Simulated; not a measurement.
# CH5AsTe: search for lower mean-field states

Aim: a search for lower mean-field states, for CH5AsTe, run from a script.

Computed with the Python package of the program. Level of theory: PBE0+D3(BJ)/def2-SVP.

## 1. Starting point

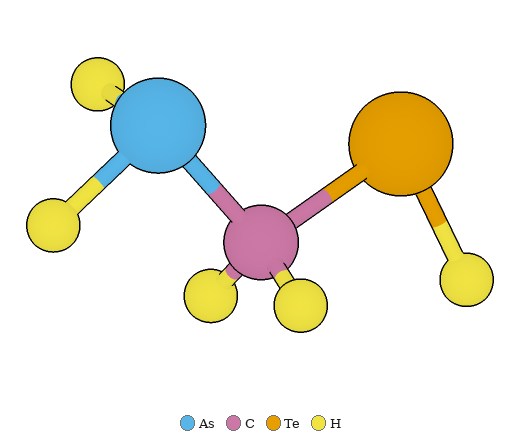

The starting structure, viewed from a chosen angle; arsenic blue, carbon pink, tellurium amber, hydrogen yellow.

No structure file is read: the coordinates are typed or built in the script.

## 2. The code

The input, run_states.py:

```python
import dft as az
from ase import Atoms
import numpy as np


def main() -> None:
    atoms = Atoms(["As", "C", "Te", "H", "H", "H", "H", "H"], positions=[
        [0.1876, 0.9279, -1.392],
        [0.1559, 0.0715, 0.3468],
        [0.7921, -1.9456, 0.0911],
        [-1.0685, 0.2094, -1.8588],
        [-0.6863, 2.1686, -0.8613],
        [0.8511, 0.6265, 1.0281],
        [-0.835, 0.0796, 0.785],
        [0.6952, -2.1952, 1.8053],
    ])
    geometry = az.Crystal.molecule_from_ase(atoms)
    symbols = [site.symbol for site in geometry.cartesian_sites]

    start = np.array([site.position_ang for site in geometry.cartesian_sites])
    for factor in [1.0, 1.25, 1.6]:
        xyz = (start - start.mean(axis=0)) * factor
        scaled = az.Crystal.molecule()
        for symbol, place in zip(symbols, xyz):
            scaled = scaled.atom(symbol, place.tolist())
        calculation = scaled.calculation()
        calculation = calculation.basis(gaussian="def2-SVP")
        calculation = calculation.functional("PBE0", dispersion="d3bj")
        calculation = calculation.spin("collinear")
        for search in ("off", "standard"):
            try:
                data = calculation.scf(lower_state_search=search).run().report
            except az.DftError as error:
                print(f"x{factor} search {search}: {type(error).__name__}")
                continue
            state = data["mean_field"]["state"]
            print(f"all distances x{factor}, search {search:8s} E = {data['free_energy_ev']:.5f} eV  <S^2> = {abs(state['spin_squared']):.3f}  other states met: {len(data['mean_field']['others'])}")


if __name__ == "__main__":
    main()
```

## 3. The run

Started as:

```sh
$ python run_states.py
```

What it wrote:

```text
all distances x1.0, search off      E = -69235.50950 eV  <S^2> = 0.000  other states met: 0
all distances x1.0, search standard E = -69235.50950 eV  <S^2> = 0.000  other states met: 0
all distances x1.25, search off      E = -69229.21739 eV  <S^2> = 0.000  other states met: 0
all distances x1.25, search standard E = -69229.21739 eV  <S^2> = 0.000  other states met: 2
all distances x1.6, search off      E = -69217.03822 eV  <S^2> = 0.000  other states met: 0
all distances x1.6, search standard E = -69218.22396 eV  <S^2> = 2.713  other states met: 11
```

Run time: 79 s. Hardware: 1 thread of Arm Neoverse V2, shared host; peak memory 0.47 GiB.

## 4. Run by run

One row for each of the 6 runs:

| run | search | energy from run 2 (eV) | <S²> | SCF cycles | CPU time (s) |
| --- | --- | --- | --- | --- | --- |
| 1 | off | 0.0000 | 0.00 | 19 | 3.5 |
| 2 | standard | 0.0000 | 0.00 | 16 | 5.9 |
| 3 | off | 6.2921 | 0.00 | 19 | 3.3 |
| 4 | standard | 6.2921 | 0.00 | 24 | 7.2 |
| 5 | off | 18.4713 | 0.00 | 24 | 3.7 |
| 6 | standard | 17.2855 | 2.71 | 205 | 55 |

## 5. Outcome

```
                       quantity                              value
lower state found by the search  1.186 eV lower at distances × 1.6
                  runs compared                                  6
```

Where bonds are stretched, a single start can end above the lowest mean-field state, which breaks spin symmetry. The dearest, run 6, took some 17 times as long as run 3. Caveats:
- The count of other states can hold repeated and symmetry-equivalent ends of the search; scaling all distances is a test, and for more than two atoms no physical path.
- The geometry comes from a force field and isn't relaxed at this level.
- def2 sets replace the cores of elements past krypton by effective core potentials.
